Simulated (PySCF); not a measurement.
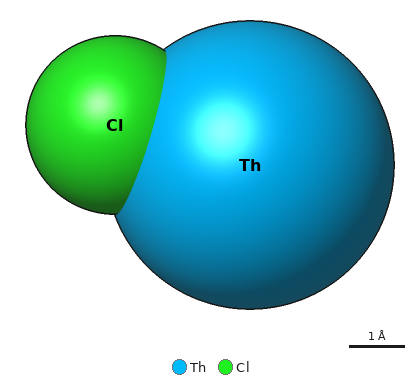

A diatomic species, drawn at its HF/ANO-RCC-VDZP (ROHF) bond length. The species is neutral and a spin doublet. Singly occupied orbitals: δ↑. Program: PySCF 2.14.0; spin-free X2C-1e, Gaussian nucleus.

Give the equilibrium distance, the harmonic wavenumber and the dissociation energy to ground-configuration atoms with B3LYP/ANO-RCC-VDZP (UKS); CCSD/ANO-RCC-VDZP (ROHF); HF/ANO-RCC-VDZP (ROHF); PBE0/ANO-RCC-VDZP (UKS); r2SCAN/ANO-RCC-VDZP (UKS).

The species is ThCl.

| level | r_e (Å) | ω_e (cm⁻¹) | D_e (eV) |
| --- | --- | --- | --- |
| B3LYP/ANO-RCC-VDZP (UKS) | 2.536 | 339 | 5.01 |
| CCSD/ANO-RCC-VDZP (ROHF) | 2.534 | 344 | 4.86 |
| HF/ANO-RCC-VDZP (ROHF) | 2.585 | 327 | 4.15 |
| PBE0/ANO-RCC-VDZP (UKS) | 2.512 | 347 | 5.17 |
| r2SCAN/ANO-RCC-VDZP (UKS) | 2.531 | 342 | 5.29 |

The determinant isn't a pure spin state (⟨S²⟩ up to 1.41).
